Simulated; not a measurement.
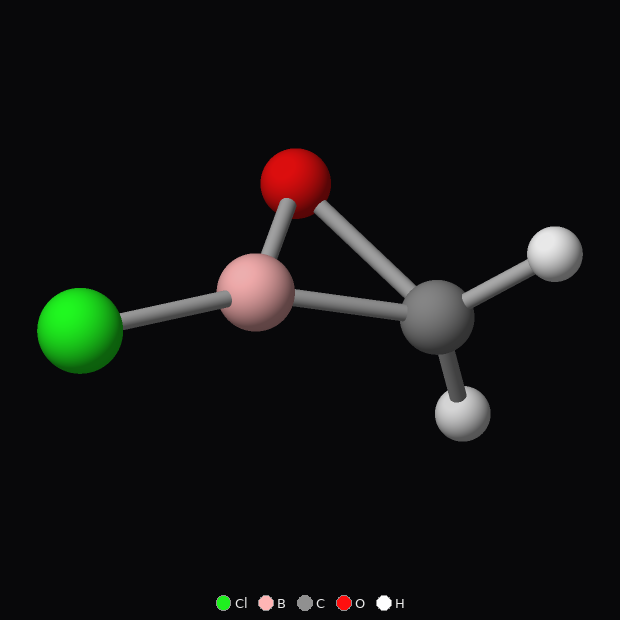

The picture shows the input geometry.

Input:

```yaml
crystal:
  periodic: [false, false, false]
  atoms:
    - {symbol: Cl, position_ang: [-0.699224, -2.288260, 0.634934]}
    - {symbol: B, position_ang: [-0.329743, -0.707249, 0.079709]}
    - {symbol: C, position_ang: [0.402130, 0.603166, 0.004126]}
    - {symbol: O, position_ang: [-0.788261, 0.152371, -0.818041]}
    - {symbol: H, position_ang: [1.294711, 0.735707, -0.599872]}
    - {symbol: H, position_ang: [0.162588, 1.440266, 0.652944]}
basis:
  gaussian: {orbitals: "6-31G*"}
hamiltonian: {xc: {name: revPBE}, dispersion: d4}
md: {timestep: 2 fs, n_steps: 20, ensemble: nve, temperature: 1000, initial_velocities: maxwell_boltzmann, seed: 659}
```

It was started with:

```sh
dft run in.yaml --threads 2 --pin off --events-out ev --progress --plain --max-ram 4352MiB
```

Result (its end):

```
mean field -16312.06415685 eV, -599.4573010500 hartree, gradient 1.8e-5 eV, S^2 0.000000; 1 other end points of the search recorded, 0 dependent functions left out
the calculation of the forces begins
reference -16312.06418204 eV, -599.4573019756 hartree; 19, 19 occupied and 49, 49 virtual orbitals, 754 factors
md step    20: t =    40.00 fs  T =   411.7 K  F+E_penalty+E_count = -16312.39165343 eV  E_kin = 0.212864 eV  conserved = -16312.17878933 eV  (48 SCF iters, 9 dispersion substeps)
Total energy: -16312.39167862 eV, -599.4693372530 hartree
Atom 0 at    -0.686740    -2.311402     0.646691 Å, force    -0.269306    -0.297156     0.051144 eV/Å
Atom 1 at    -0.420951    -0.711613     0.074240 Å, force     1.232192     1.644151    -0.127555 eV/Å
Atom 2 at     0.447794     0.593355     0.033422 Å, force     0.522522     0.704852    -1.204056 eV/Å
Atom 3 at    -0.796331     0.195189    -0.847099 Å, force    -0.228583    -0.662931    -0.187038 eV/Å
Atom 4 at     1.347439     0.887147    -0.601873 Å, force    -0.545320    -1.465861     0.173279 eV/Å
Atom 5 at     0.232931     1.586790     0.412272 Å, force    -0.711504     0.076945     1.294225 eV/Å
Dipole moment:     0.164905     0.117344     0.103124 e Å
```

The run converged.

The run behind this (6 atoms in its input) took 18 s of wall time on 2 threads of Arm Neoverse V1. The host was shared with other jobs. The program was a development build.
